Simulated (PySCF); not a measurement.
## Atomic calculation for V⁺

V⁺, configuration 1s2 2s2 2p6 3s2 3p6 3d3 4s1, multiplicity 3. Computed at this level: unrestricted HF, def2-TZVPPD, non-relativistic, point nucleus (PySCF).

Input file:
```python
from pyscf import gto, scf, dft, mp, cc
import basis_set_exchange as bse
mol = gto.M(atom="V 0 0 0", charge=1, spin=2, symmetry="D2h",
            basis=gto.basis.parse(bse.get_basis("def2-TZVPPD", elements=["V"], fmt="nwchem")))
mf = scf.UHF(mol)
mf.irrep_nelec = {'Ag': (3, 4), 'B1g': (1, 0), 'B2g': (1, 0), 'B3g': (1, 0), 'B1u': (2, 2), 'B2u': (2, 2), 'B3u': (2, 2)}
mf.kernel()
```

The script is an equivalent of what the driver set up; the driver started from orbitals of its own, so the log can be shorter than this script's would be, and it computed the properties (radii, ⟨L²⟩, response) afterwards. It held the occupations shell by shell, which the script's counts by irreducible representation don't always enforce.

The program's output (extracts):
```
damping factor = 0
level_shift factor = 0
DIIS = <class 'pyscf.scf.diis.CDIIS'>
diis_start_cycle = 1
diis_space = 10
diis_damp = 0
SCF conv_tol = 1e-09
SCF conv_tol_grad = None
number electrons alpha = 12  beta = 10
cycle= 1 E= -942.639967995019  delta_E= -0.00691  |g|= 0.03  |ddm|= 0.0397
cycle= 2 E= -942.640157420705  delta_E= -0.000189  |g|= 0.00522  |ddm|= 0.00706
cycle= 3 E= -942.640163867922  delta_E= -6.45e-06  |g|= 0.000342  |ddm|= 0.00207
cycle= 4 E= -942.640163936432  delta_E= -6.85e-08  |g|= 0.000151  |ddm|= 0.000378
cycle= 5 E= -942.640163947532  delta_E= -1.11e-08  |g|= 2.28e-05  |ddm|= 0.000285
cycle= 6 E= -942.640163948001  delta_E= -4.7e-10  |g|= 2.23e-06  |ddm|= 0.000102
converged SCF energy = -942.640163948001  <S^2> = 3.0026398  2S+1 = 3.6070153
```

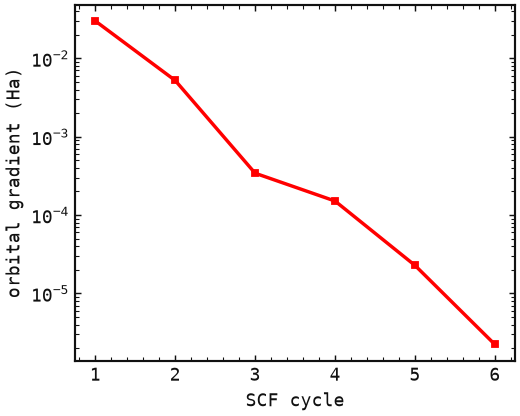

Fig. 1: Convergence: orbital gradient against the SCF cycle. The residual falls at every step. It goes from 0.030 to 2.2×10⁻⁶ in 6 steps.

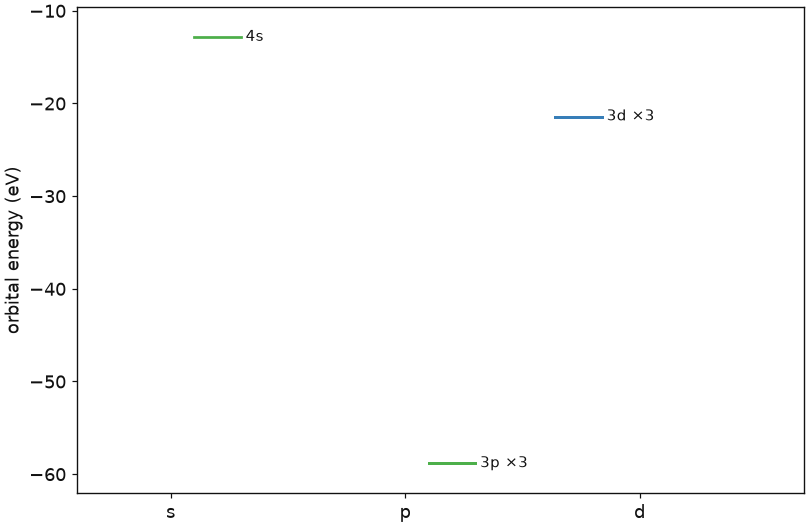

Fig. 2: Orbital energies of the mean field, from the top down to −58.9 eV, by angular momentum, α spin at the left of each column and β at the right; ×n counts the orbitals under one label. The highest filled orbital is 4s β at −12.9 eV, the lowest empty one s α at −6.13 eV.

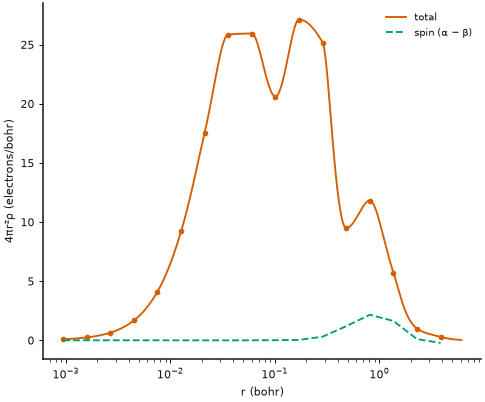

Fig. 3: Spherically averaged radial density 4πr²ρ of the mean field and its spin part; markers are the stored points, which are sparse, and the line is a monotone interpolation between them. The largest stored value is 27.1 electrons/bohr at r = 0.17 bohr. Root-mean-square radii of the shells: 2p 0.304, 2s 0.335, 3s 1.03, 3p 1.11, 3d 1.45, 4s 3.50 bohr.

Summary:

- outcome: converged
- total energy: −942.640164 hartree
- kinetic energy: 942.571000 hartree
- −E/T (1 by the virial theorem at the basis-set limit): 1.0001
- ⟨S²⟩: 3.003
- ⟨L²⟩: 12.03
- SCF iterations: 6
- hardware: 1 CPU thread, shared host
- CPU time: 2.2 s (integrals apart)

Remarks:

This is not the ground configuration of the species. ⟨S²⟩ is 3.00 where a pure state of this multiplicity has 2.00, so the determinant is spin-contaminated.
